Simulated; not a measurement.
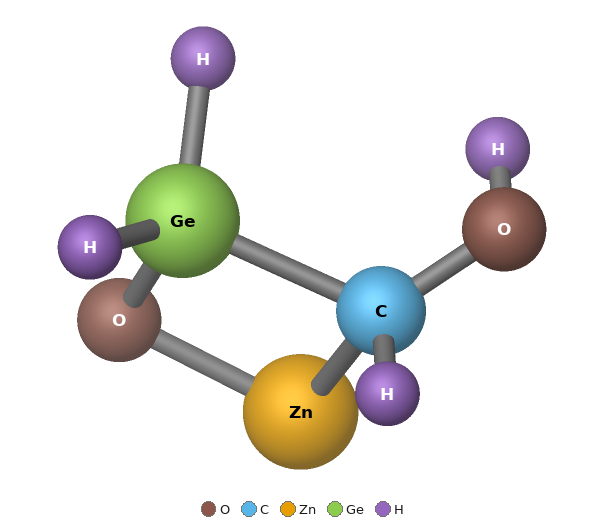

The structure as it stands in the input.

The calculation was set up as follows.

```yaml
crystal:
  periodic: [false, false, false]
  atoms:
    - {symbol: O, position_ang: [-0.112528, 1.823011, -0.777346]}
    - {symbol: C, position_ang: [0.554258, 0.714423, -0.310660]}
    - {symbol: Zn, position_ang: [1.056656, -0.994528, -1.409559]}
    - {symbol: O, position_ang: [0.186995, -2.134633, -0.166876]}
    - {symbol: Ge, position_ang: [-0.379697, -0.738259, 0.756973]}
    - {symbol: H, position_ang: [-0.974141, 1.562794, -1.114862]}
    - {symbol: H, position_ang: [1.476665, 1.062570, 0.158924]}
    - {symbol: H, position_ang: [-1.904353, -0.501232, 0.641791]}
    - {symbol: H, position_ang: [0.096145, -0.794136, 2.221595]}
basis:
  gaussian: {orbitals: "6-31G*"}
hamiltonian: {xc: {name: BLYP}}
md: {timestep: 1 fs, n_steps: 50, ensemble: nve, temperature: 300, initial_velocities: maxwell_boltzmann, seed: 189}
```

Command:

```sh
dft run in.yaml --threads 2 --pin off --events-out ev --progress --plain --max-ram 32768MiB --backend cpu
```

Result (its end):

```
mean field -110118.82537594 eV, -4046.7921913451 hartree, gradient 1.8e-5 eV, S^2 0.000000; 0 other end points of the search recorded, 0 dependent functions left out
the calculation of the forces begins
reference -110118.82572954 eV, -4046.7922043398 hartree; 44, 44 occupied and 80, 80 virtual orbitals, 1358 factors
1358 factors; their error is unknown
mean field -110118.82537594 eV, -4046.7921913451 hartree, gradient 1.8e-5 eV, S^2 0.000000; 1 other end points of the search recorded, 0 dependent functions left out
the calculation of the forces begins
reference -110118.82572954 eV, -4046.7922043398 hartree; 44, 44 occupied and 80, 80 virtual orbitals, 1358 factors
md step    50: t =    50.00 fs  T =   202.6 K  F+E_penalty+E_count = -110118.82537594 eV  E_kin = 0.183330 eV  conserved = -110118.64204549 eV  (33 SCF iters)
Total energy: -110118.82572954 eV, -4046.7922043398 hartree
Atom 0 at     0.016968     1.923122    -0.941934 Å, force    -1.417622    -0.516756    -0.704349 eV/Å
Atom 1 at     0.635124     0.783648    -0.447906 Å, force     0.444333    -0.247993     0.537491 eV/Å
Atom 2 at     0.982782    -0.940327    -1.335721 Å, force     0.573245    -0.011119    -0.793976 eV/Å
Atom 3 at     0.274472    -2.192221    -0.188162 Å, force    -0.024998    -0.627922     0.100559 eV/Å
Atom 4 at    -0.376396    -0.804768     0.760389 Å, force    -0.390894     0.723749     0.110148 eV/Å
Atom 5 at    -0.789669     1.593690    -1.459280 Å, force     0.911117     0.679273     0.630791 eV/Å
Atom 6 at     1.554657     1.135598     0.069679 Å, force    -0.297251    -0.153746     0.023608 eV/Å
Atom 7 at    -1.938962    -0.711356     0.582172 Å, force     0.077670     0.105799     0.010478 eV/Å
Atom 8 at     0.014562    -0.911038     2.265084 Å, force     0.124399     0.048715     0.085250 eV/Å
Dipole moment:    -0.064220     0.306568    -0.241403 e Å
```

Self-consistency was reached.

Cost: the calculation behind this (9 atoms in its input) took 2.2 min on 2 threads of AMD EPYC 7R13. The host was shared, so the time is rough. The program was a development build.
